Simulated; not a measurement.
# Calculations on BSiN2H6F

**1. Relaxation**

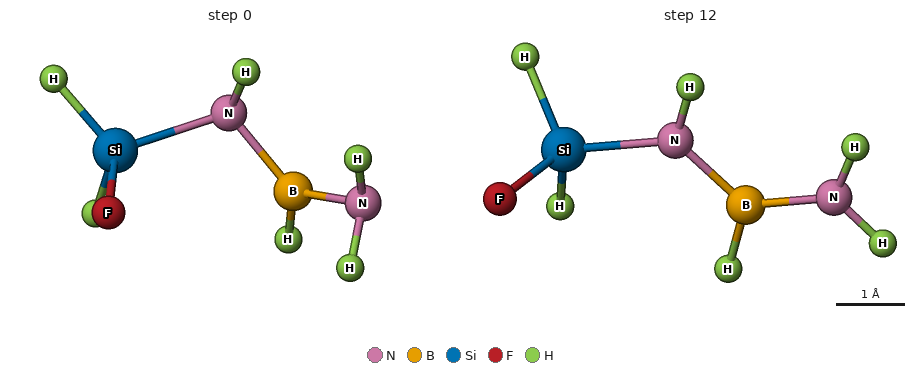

The structure of BSiN2H6F before (left) and after (right) a relaxation, at one scale.

The picture is a ball-and-stick view, seen from a free direction.

The run was meant to prepare an end point of a later path (torsion) calculation, from a guessed geometry; whether the relaxed structure still is that end point isn't judged here.

All numbers below come from an electronic-structure code, RKS PBE-D4/def2-SVP. (no spin polarisation; force threshold 0.015 eV/Å; at most 40 steps)

**Describe what moved and what it gained.**

After 12 geometry steps the energy has fallen by 1.243 eV. Largest force component: 3.3 eV/Å at the start, 0.0073 eV/Å at the end. The atom that moves furthest after the best rigid fit is an H atom (1.38 Å). By element the largest moves are H 1.38 Å, F 1.11 Å, N 0.80 Å, B 0.50 Å, Si 0.21 Å. Near-neighbour distances that change, for instance: H–Si 1.401 → 1.500 Å, B–H 1.137 → 1.219 Å, B–N 1.489 → 1.411 Å, H–N 1.093 → 1.026 Å. Among the angles between lasting bonds that change: B–N–H 106.7° → 121.8°, B–N–Si 111.3° → 125.3°, H–N–H 102.9° → 113.5°.

**2. Relaxation**

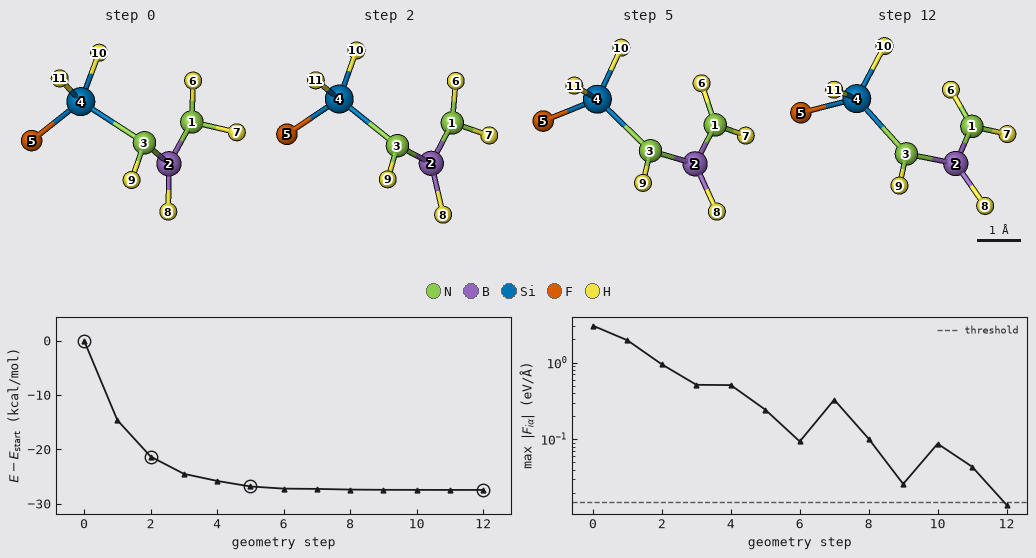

Frames of a relaxation of BSiN₂H₆F, marked on the history of the run. Style: ball-and-stick. Shown at a tilt.

The run was meant to prepare an end point of a later path (torsion) calculation, from a guessed geometry; whether the relaxed structure still is that end point isn't judged here.

The calculation used RKS PBE-D4/def2-SVP. Settings: no spin polarisation; force threshold 0.015 eV/Å; at most 40 steps.

> Describe the path.

The atom that moves furthest after the best rigid fit is H8 (1.11 Å). Largest moves by element: H 1.11 Å, F 0.69 Å, N 0.51 Å, B 0.29 Å, Si 0.08 Å. Some distances before and after: Si4–H11 1.401 → 1.499 Å, B2–H8 1.137 → 1.220 Å, N1–B2 1.489 → 1.410 Å, N1–H7 1.085 → 1.018 Å. Among the angles between lasting bonds that change: B2–N3–Si4 111.3° → 130.0°, B2–N1–H7 106.7° → 121.4°, B2–N1–H6 114.5° → 125.3°. Over 12 geometry steps the energy falls by 27.5 kcal/mol. The largest force component goes from 3 to 0.014 eV/Å. From step 0 to 2: H8 moves most (0.39 Å), energy −21.3 kcal/mol. From step 2 to 5: H6 moves most (0.46 Å), energy −5.50 kcal/mol. From step 5 to 12: H6 moves most (0.34 Å), energy −0.64 kcal/mol.

```
step  E − E(0), kcal/mol  largest force component, eV/Å
   0                0.00                         3.0276
   1              -14.63                         1.9509
   2              -21.32                         0.9457
   3              -24.50                         0.5118
   4              -25.80                         0.5070
   5              -26.82                         0.2421
   6              -27.22                         0.0931
   7              -27.27                         0.3268
   8              -27.39                         0.1009
   9              -27.44                         0.0259
  10              -27.45                         0.0870
  11              -27.46                         0.0436
  12              -27.46                         0.0138
```

**3. Path**

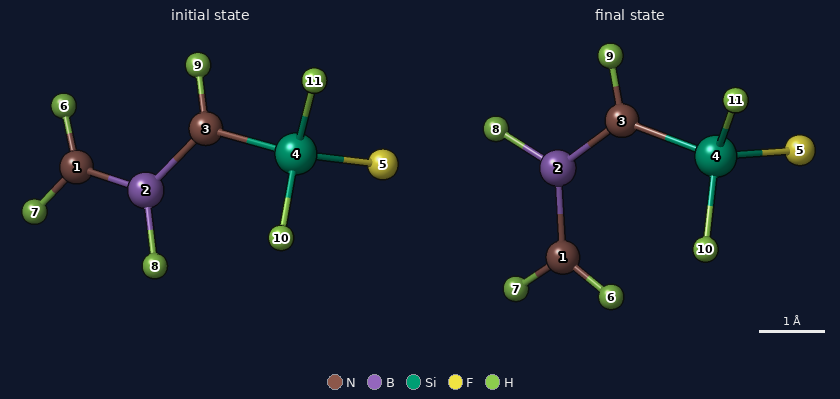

The two relaxed end points of a path for BSiN₂H₆F. A ball-and-stick model, seen at a tilt.

Computed with RKS PBE-D4/def2-SVP.

Set-up: 9 movable images; climbing image; force threshold 0.05 eV/Å; iteration limit 60.

Start:
```xyz
11

N    -0.7785    1.4677    1.4958
B    -0.7065    0.4548    0.5165
N     0.5397   -0.0866    0.0334
Si    0.6978   -1.2560   -1.2403
F     0.9197   -0.5454   -2.7060
H     0.0289    1.9157    1.9300
H    -1.6702    1.8267    1.8308
H    -1.7472    0.0078    0.0653
H     1.4107    0.2995    0.4133
H    -0.5579   -2.0618   -1.3205
H     1.9286   -2.0792   -0.9975
```

End:
```xyz
11

N    -1.3394    0.9275    0.7921
B     0.0443    0.7861    1.0248
N     0.9070   -0.0612    0.2272
Si    0.5309   -1.0684   -1.1323
F     0.6972   -0.2827   -2.5659
H    -1.8637    0.4590    0.0529
H    -1.9190    1.5161    1.3864
H     0.5374    1.4078    1.9512
H     1.8933   -0.0257    0.4972
H    -0.9052   -1.4899   -1.0402
H     1.4824   -2.2255   -1.1727
```

What barrier does the band find between them, and by what path?

Forward barrier 0.49 eV, backward barrier 0.47 eV, with image 5 at the top; the reaction energy is +0.03 eV. The motion is a rotation about the B2–N3 bond by about 175°. No bond forms or breaks between the ends. Bond angles that change up to the highest image, for instance: N3–B2–H8 118.4° → 121.9°, B2–N3–H9 117.9° → 115.2°. The band converged in 12 iterations. The largest component of the band force went from 43 to 0.036 eV/Å. The climbing image converged on the top of the path. Its vibrational analysis gives one imaginary mode (344i cm⁻¹), as a transition state must have.

Energies of the converged images:

```csv
image,path (Å),E (eV)
0,0.00,0.000
1,0.63,0.030
2,1.25,0.117
3,1.88,0.247
4,2.51,0.399
5,3.13,0.495
6,3.98,0.311
7,4.82,0.101
8,5.66,0.044
9,6.51,0.040
10,7.35,0.026
```

The geometry at the top of the path:

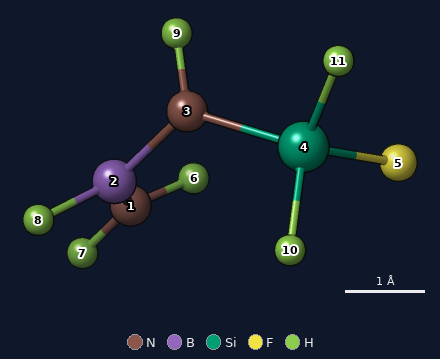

Cost: 3.6 min on 2 threads of Arm Neoverse V1, with other jobs on the host, peak memory 0.14 GiB.
